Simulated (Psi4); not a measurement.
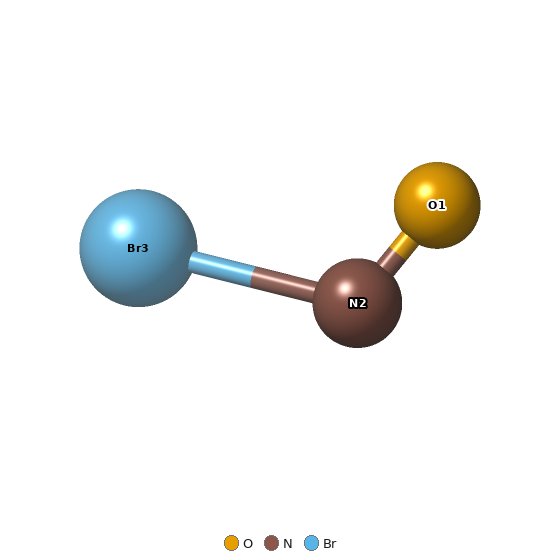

The molecule: NOBr (nitrosyl bromide), SMILES O=NBr.

Unscaled harmonic wavenumbers and double-harmonic intensities, CAM-B3LYP/6-31G(d) (dispersion D3(BJ)), Psi4, at a geometry relaxed at this level, isolated molecule. Lorentzian lines of 30 cm⁻¹ full width. Close modes add up in the curve.

Q: Which lines are the most intense, and is the structure a minimum?

A: The most intense lines lie at 1964.3 cm⁻¹ (819.7 km/mol), 587.1 cm⁻¹ (100.2 km/mol) and 291.2 cm⁻¹ (58.4 km/mol). It has no imaginary mode, so it is a minimum.

| cm⁻¹ | km/mol |
| --- | --- |
| 291.2 | 58.4 |
| 587.1 | 100.2 |
| 1964.3 | 819.7 |

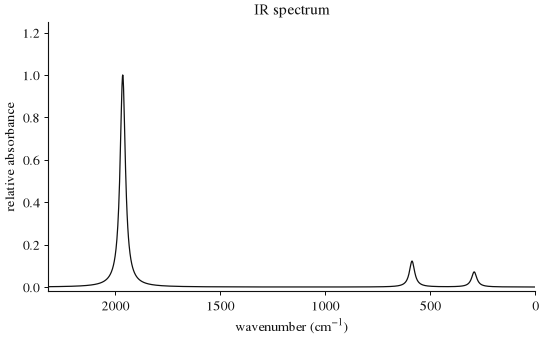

Note: double-zeta basis.

The Psi4 run behind this (3 atoms in its input) took 77 s (wall time) on one thread of Intel Xeon Platinum 8259CL (Skylake/Cascade Lake). The command was `psi4 -i calc.in -o calc.out -n 1`. The host was shared with other jobs, which can slow a run.
